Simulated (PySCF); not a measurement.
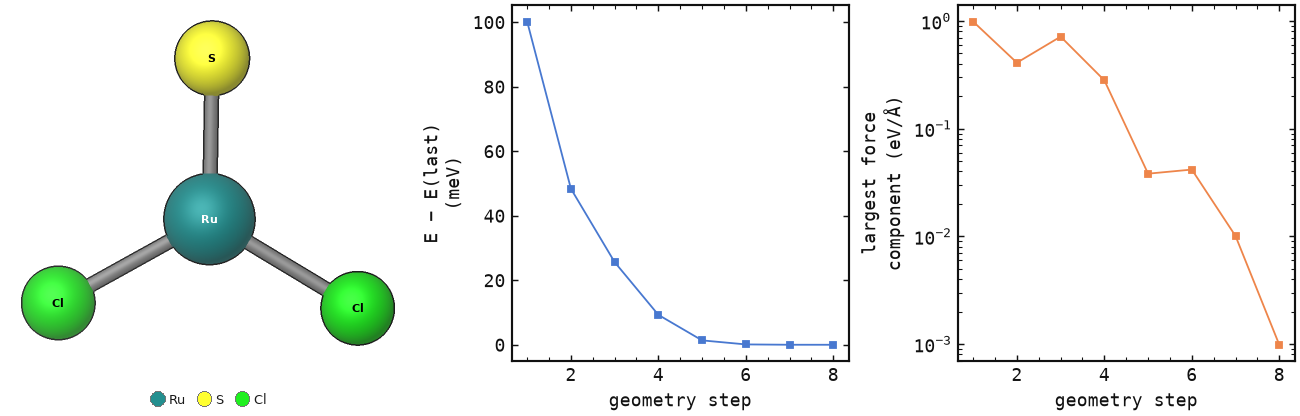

Beside the plot: the molecule at the start.

History of a geometry optimisation. The start has point group C2v, which is kept. A held symmetry can leave a saddle point.

The run: RuSCl2 molecule, multiplicity 3, by UKS-based PBE0, Ru def2-SVP with ECP28, S def2-SVP, Cl def2-SVP; non-relativistic Hamiltonian with scalar-relativistic core potentials; density fitting in PySCF.

How did it end, and what did it gain?

The optimisation met its thresholds at geometry 8, counting the start as the first. The energy fell by about 100 meV from the first step to the last. The largest force component goes from about 0.99 eV/Å at the start to 10⁻³ eV/Å at the end.

Time and hardware: the PySCF run behind this (4 atoms in its input) took 19 s (wall time) on 4 threads (processor not recorded).
